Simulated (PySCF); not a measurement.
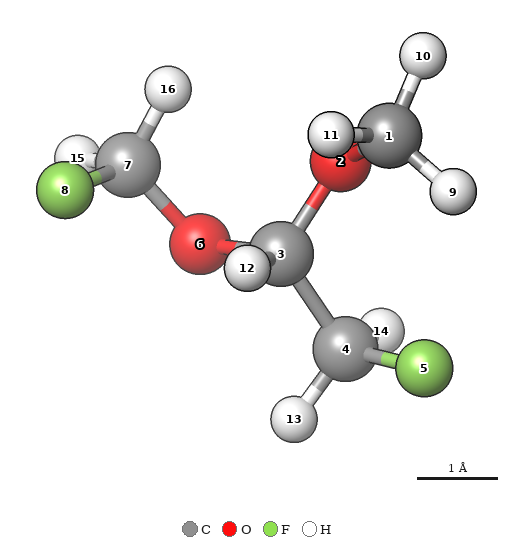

*The structure (ball-and-stick view, seen at a tilt; atoms are numbered from 1 in the order of the input).*

Bond lengths as drawn: C–C 1.51 Å, C–F 1.37 Å, C–H 1.10 to 1.11 Å and C–O 1.37 to 1.40 Å.

Spin–spin coupling calculation, with input and output: C$_{4}$H$_{8}$F$_{2}$O$_{2}$

- system: C$_{4}$H$_{8}$F$_{2}$O$_{2}$
- method: B3LYP/pcJ-1 indirect spin-spin coupling, non-relativistic, gas phase (PySCF 2.14.0)

The geometry comes from this level: PBE0-D3(BJ)/def2-SVP. It belongs to a series of runs on one base structure; here: constitutional isomer. Figures and captions count atoms from 1; the log counts them from 0 in places.

The input
```
{"job": {"kind": "j", "xc": "B3LYP", "basis": "pcJ-1"}, "charge": 0, "multiplicity": 1}
C     -1.655420    -0.676747     0.978435
O     -0.682523    -0.772296    -0.028771
C      0.088625     0.365356    -0.236759
C     -0.493536     1.260288    -1.310399
F     -1.707955     1.742992    -0.895996
O      1.342921    -0.017577    -0.713321
C      2.086206    -0.790131     0.145419
F      2.523049    -0.051070     1.211153
H     -2.469116     0.013259     0.703236
H     -2.071988    -1.682551     1.123790
H     -1.215061    -0.335211     1.934543
H      0.186865     0.928233     0.715417
H      0.188565     2.101424    -1.511252
H     -0.627253     0.666175    -2.228814
H      2.958970    -1.144447    -0.422876
H      1.492162    -1.631498     0.539709
```

The first line tells a small driver script what to run in PySCF; the rest is the geometry in Å.

Launch command:
```bash
OMP_NUM_THREADS=1 python <driver script> task.json out
```

Log
```
coarse grid: 13648 points
cycle   1  E = -507.1182517466  dE =  1.012e+00  |g| = 9.938e-01  |ddm| = 3.058e+00
cycle   2  E = -506.9209480103  dE =  1.973e-01  |g| = 1.500e+00  |ddm| = 1.493e+00
cycle   3  E = -507.2700855138  dE = -3.491e-01  |g| = 9.030e-02  |ddm| = 9.768e-01
cycle   4  E = -507.2709107116  dE = -8.252e-04  |g| = 6.055e-02  |ddm| = 8.328e-02
cycle   5  E = -507.2714883063  dE = -5.776e-04  |g| = 1.206e-02  |ddm| = 4.011e-02
cycle   6  E = -507.2715087421  dE = -2.044e-05  |g| = 3.671e-03  |ddm| = 8.470e-03
cycle   7  E = -507.2715113184  dE = -2.576e-06  |g| = 7.686e-04  |ddm| = 2.754e-03
final grid: 133432 points
cycle   8  E = -507.3599473339  dE = -2.269e-04  |g| = 8.735e-03  |ddm| = 2.014e-02
cycle   9  E = -507.3599365644  dE =  1.077e-05  |g| = 1.171e-02  |ddm| = 1.025e-02
cycle  10  E = -507.3599595681  dE = -2.300e-05  |g| = 1.045e-03  |ddm| = 6.040e-03
cycle  11  E = -507.3599596765  dE = -1.084e-07  |g| = 5.922e-04  |ddm| = 1.127e-03
cycle  12  E = -507.3599597456  dE = -6.905e-08  |g| = 9.126e-05  |ddm| = 4.584e-04
cycle  13  E = -507.3599597468  dE = -1.180e-09  |g| = 2.712e-05  |ddm| = 6.734e-05
cycle  14  E = -507.3599597469  dE = -1.064e-10  |g| = 6.771e-06  |ddm| = 1.847e-05
```

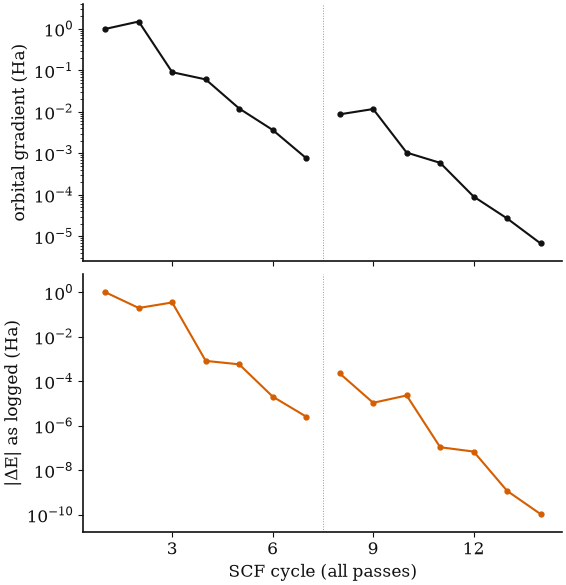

*Convergence of the self-consistent field: orbital gradient and size of the energy change against the SCF cycle. The dotted line marks the change from a coarse to the final integration grid.*

The first 7 cycles use a coarse grid, the final grid takes over at cycle 8, and the field converges after 14 cycles in all.

```
converged SCF energy = -507.3599597469

Indirect spin-spin couplings (Hz)
  i      j    bonds     total        FC       PSO       DSO        SD
  0 C    1 O    1     21.803    22.681    -0.751    -0.128         -
  0 C    2 C    2     -0.971    -0.678    -0.302     0.009         -
  0 C    3 C    3      0.222     0.233     0.016    -0.027         -
  0 C    4 F    4      6.517     7.034    -0.505     0.104    -0.116
  0 C    5 O    3      0.068    -0.099     0.118     0.049         -
  0 C    8 H    1    152.671   151.750     0.073     0.848         -
  0 C    9 H    1    149.930   148.977     0.184     0.769         -
  0 C   10 H    1    140.935   139.893     0.200     0.841         -
  0 C   11 H    3      5.414     5.373    -0.213     0.254         -
  0 C   14 H    5      0.267     0.288     0.312    -0.334         -
  0 C   15 H    5      0.217     0.202    -0.055     0.069         -
  1 O    2 C    1     22.673    21.116     1.748    -0.191         -
  1 O    3 C    2     -3.844    -4.096     0.279    -0.026         -
  1 O    4 F    3      1.801     0.950     0.627    -0.016     0.239
  1 O    6 C    3     -1.523    -1.634     0.141    -0.030         -
  1 O    7 F    4     -1.112    -0.803    -0.263     0.053    -0.099
  1 O    8 H    2     -3.378    -2.849    -0.610     0.082         -
  1 O    9 H    2    -15.193   -14.479    -0.742     0.029         -
  1 O   10 H    2     -2.416    -1.723    -0.785     0.092         -
  1 O   11 H    2     -2.970    -2.869    -0.112     0.011         -
  1 O   12 H    3     -4.657    -4.836    -0.065     0.244         -
  1 O   13 H    3     -2.332    -2.328     0.095    -0.099         -
  1 O   14 H    4      0.231     0.188    -0.097     0.140         -
  1 O   15 H    4      0.384     0.413     0.289    -0.318         -
  2 C    3 C    1     56.306    56.990    -1.045     0.361         -
  2 C    4 F    2     24.301    27.485    -3.839     0.201     0.455
  2 C    5 O    1     23.216    22.031     1.379    -0.194         -
  2 C    6 C    2     -2.573    -2.501    -0.100     0.029         -
  2 C    7 F    3     -1.114    -0.874    -0.179     0.091    -0.152
  2 C    8 H    3      0.019     0.083    -0.144     0.080         -
  2 C    9 H    3     12.710    12.746     0.441    -0.476         -
  2 C   10 H    3      5.011     5.071    -0.260     0.201         -
  2 C   11 H    1    162.089   161.353    -0.926     1.662         -
  2 C   12 H    2      0.814     0.848    -0.212     0.178         -
  2 C   13 H    2     -6.119    -6.157    -0.155     0.193         -
  2 C   14 H    3      9.130     9.162     0.478    -0.511         -
  2 C   15 H    3      4.785     4.790    -0.197     0.192         -
  3 C    4 F    1   -229.792  -280.284    27.924     0.800    21.768
  3 C    5 O    2    -22.619   -22.718     0.153    -0.054         -
  3 C    6 C    3      5.176     5.155     0.089    -0.068         -
  3 C    8 H    4      0.414     0.441    -0.061     0.034         -
  3 C   10 H    4      0.388     0.416     0.173    -0.201         -
  3 C   11 H    2     -0.219    -0.117    -0.230     0.127         -
  3 C   12 H    1    156.042   155.410    -0.513     1.145         -
  3 C   13 H    1    158.144   157.550    -0.586     1.180         -
  3 C   14 H    4     -0.169    -0.181     0.279    -0.268         -
  3 C   15 H    4     -0.449    -0.435     0.252    -0.266         -
  4 F    5 O    3     -3.347    -6.008     2.899     0.147    -0.385
  4 F    6 C    4      0.589     0.075     0.374    -0.284     0.424
  4 F    7 F    5     -0.506     0.223    -0.197    -0.668     0.136
  4 F    8 H    5      2.243     2.874    -2.756     1.789     0.336
  4 F    9 H    5      1.772     1.848     0.765    -0.881     0.041
  4 F   10 H    5     -0.624    -0.451     0.097    -0.251    -0.019
  4 F   11 H    3      6.882     6.169     0.834     0.338    -0.460
  4 F   12 H    2     54.031    47.648    10.760    -1.131    -3.247
  4 F   13 H    2     54.722    48.688    10.261    -1.053    -3.174
  4 F   14 H    5      1.739     1.571     1.264    -1.188     0.091
  5 O    6 C    1     27.171    24.281     3.058    -0.168         -
  5 O    7 F    2    -29.891    -9.743   -11.436     0.031    -8.743
  5 O    8 H    4     -0.196    -0.264    -0.120     0.187         -
  5 O    9 H    4      0.277     0.245    -0.150     0.182         -
  5 O   11 H    2     -2.342    -2.228    -0.109    -0.004         -
  5 O   12 H    3     -0.242    -0.114     0.021    -0.149         -
  5 O   13 H    3     -0.308    -0.236     0.060    -0.132         -
  5 O   14 H    2    -18.992   -19.141     0.150    -0.002         -
  5 O   15 H    2     -1.433    -1.618     0.127     0.059         -
  6 C    7 F    1   -283.025  -303.022     2.771     0.866    16.360
  6 C   11 H    3      3.991     4.010    -0.115     0.096         -
  6 C   12 H    4     -0.234    -0.222     0.239    -0.251         -
  6 C   13 H    4     -0.331    -0.320     0.246    -0.257         -
  6 C   14 H    1    180.036   179.527    -0.711     1.220         -
  6 C   15 H    1    178.930   178.390    -0.778     1.318         -
  7 F   10 H    6      0.170     0.205    -0.444     0.450    -0.041
  7 F   11 H    4      0.995     0.396    -0.443     1.413    -0.372
  7 F   12 H    5      0.249     0.185     0.426    -0.305    -0.056
  7 F   13 H    5      1.782     1.638     1.222    -1.124     0.047
  7 F   14 H    2     55.514    56.447     3.611    -1.188    -3.356
  7 F   15 H    2     68.071    69.173     3.357    -0.912    -3.547
  8 H    9 H    2    -11.846   -11.862     2.306    -2.290         -
  8 H   10 H    2     -9.298    -9.351     2.077    -2.024         -
  8 H   11 H    4      0.362     0.391    -0.388     0.360         -
  9 H   10 H    2    -13.139   -13.125     2.255    -2.269         -
  9 H   11 H    4     -0.398    -0.302     1.454    -1.550         -
  9 H   12 H    5      0.259     0.374     1.554    -1.669         -
 11 H   12 H    3      2.328     2.278    -0.141     0.192         -
 11 H   13 H    3      9.373     9.448     2.456    -2.532         -
 11 H   14 H    4     -0.963    -0.817     1.837    -1.983         -
 12 H   13 H    2    -10.367   -10.461     1.863    -1.769         -
 14 H   15 H    2     -4.053    -4.177     2.046    -1.921         -
```

Summary

- outcome: converged
- total energy: −507.359960 hartree
- HOMO: −7.63 eV
- LUMO: 1.25 eV
- dipole moment: 0.92 D
- hardware: 1 CPU thread, shared host
- wall time: 93 s
- peak memory: 1.2 GiB

Hardware used: one thread of Arm Neoverse V1. The machine was shared with other jobs.
